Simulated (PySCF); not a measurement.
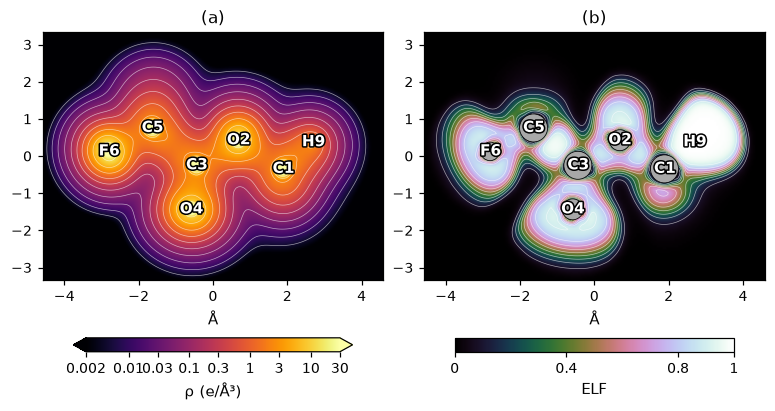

*C3H3F3O2 (CF3COOCH3). (a) total electron density; (b) ELF on the plane of atoms O2, C3 and C5. Grey discs cover the atomic cores in the ELF map.*

Geometry: GFN2-xTB.

These are results of PySCF 2.14.0, KT2/pcSseg-1, SCF density, in a cyclohexane solvent model, non-relativistic, not measurements.

```xyz
11

C    -1.8765   -0.0207   -0.2402
O    -0.4862    0.1205   -0.5380
C     0.3497   -0.1045    0.4507
O     0.0858   -0.4137    1.5730
C     1.8081    0.0968   -0.0621
F     2.6991   -0.1248    0.8996
F     2.0838   -0.7352   -1.0731
F     1.9938    1.3437   -0.5107
H    -2.4029    0.2007   -1.1641
H    -2.0861   -1.0385    0.0918
H    -2.1631    0.6782    0.5469
```

> What does the map show?

The section cuts through C, O, F and H sites. C–O (1.19 Å): the density is about 3.4 e/Å³ at the midpoint; the ELF peaks at about 0.85 between the atoms: a multiple bond. C–F (1.33 Å): ρ is about 2.4 e/Å³ halfway; the ELF peaks at about 0.85 between the atoms (a polar covalent bond). C–C (1.56 Å): the density is about 1.7 e/Å³ at the midpoint; the ELF peaks at about 1 between the atoms; a covalent bond. C–H (1.09 Å): the density is about 2.1 e/Å³ at the midpoint; the ELF climbs to about 1 towards the hydrogen, as it does in any bond to H (an ordinary covalent bond to hydrogen). C–O (1.31 Å): ρ at the midpoint is about 2.6 e/Å³; the ELF peaks at about 0.85 between the atoms (a shared but strongly polarised pair). The ELF also peaks beside O4, F6 and O2, away from the bonds: lone-pair regions.

Run time: the KT2/pcSseg-1 NMR shielding run behind this (11 atoms in its input) needed 16 s of wall time on one thread of Arm Neoverse V2, with a peak memory of 0.8 GiB. The host was shared with other jobs.
